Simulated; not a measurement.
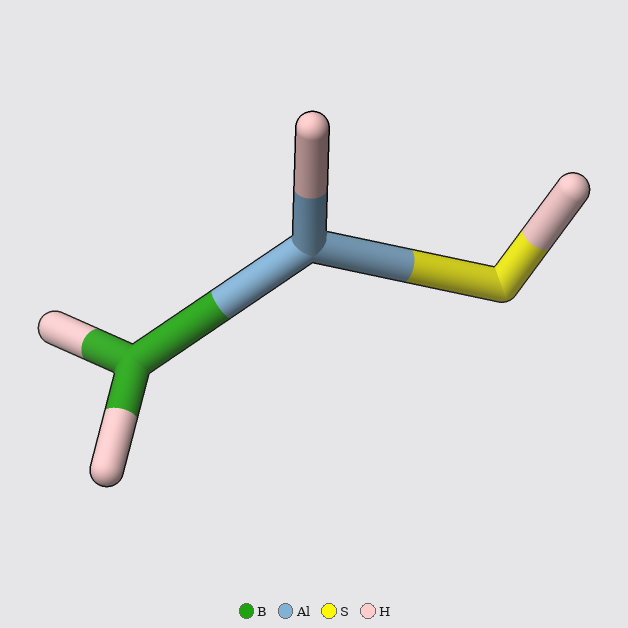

The computed structure is the end point of a PBE0-D4/def2-TZVP optimisation. No frequency run is at hand to confirm it as a minimum. Method: RKS PBE0-D4/def2-TZVPP.

Computed properties:

The species is AlBH4S (`[BH2][AlH][SH]`).
- HOMO energy (Kohn–Sham orbital): −7.72 eV
- LUMO energy (Kohn–Sham orbital): −2.57 eV
- HOMO–LUMO gap: 5.14 eV
- dispersion correction: −9.6 kJ/mol

The PBE0-D4/def2-TZVPP run behind this (7 atoms in its input) took 3.1 s (wall time) on 2 threads of Arm Neoverse V2. The host was shared, and the program was a development build.
